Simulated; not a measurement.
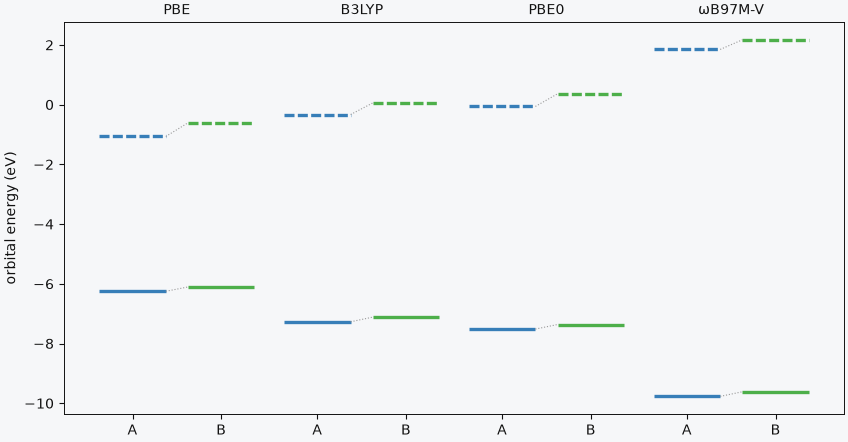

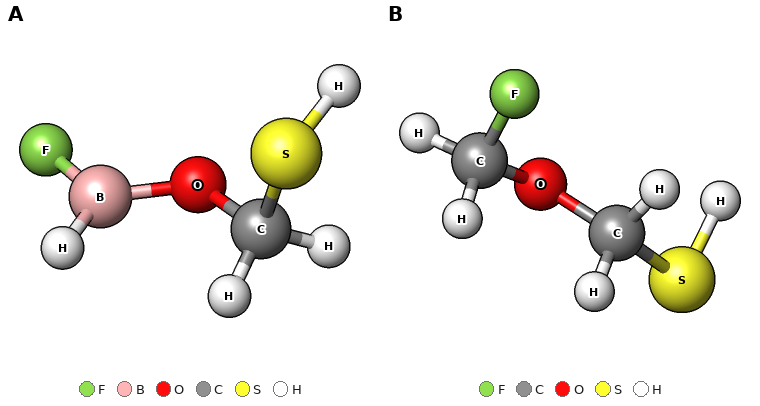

One change: A, CH₄BFOS (SMILES FBOCS), becomes B, C₂H₅FOS (SMILES FCOCS). BHF (bound through B) on O is replaced by CH₂F (bound through C). HOMO (solid) and LUMO (dashed) computed in def2-TZVPP at PBE0-D4/def2-TZVP geometries, both minima by their frequencies, gas phase. Empty levels above zero depend strongly on the basis.

Q: What does the change do to HOMO and LUMO?

A: PBE: the HOMO rises by 0.14 eV, the LUMO rises by 0.46 eV, and the separation goes from 5.18 to 5.50 eV. B3LYP: the HOMO rises by 0.16 eV, the LUMO rises by 0.39 eV, and the separation goes from 6.94 to 7.17 eV. PBE0: the HOMO rises by 0.15 eV, the LUMO rises by 0.42 eV, and the separation goes from 7.46 to 7.73 eV. ωB97M-V: the HOMO rises by 0.16 eV, the LUMO rises by 0.32 eV, and the separation goes from 11.62 to 11.79 eV.

Q: Do the functionals agree on the effect?

A: They agree on the direction for both levels; the HOMO shift lies between 0.14 and 0.16 eV and the LUMO shift between 0.32 and 0.46 eV, while the separations themselves differ by up to 6.4 eV between functionals.

Caveats: one conformer of each flexible molecule.
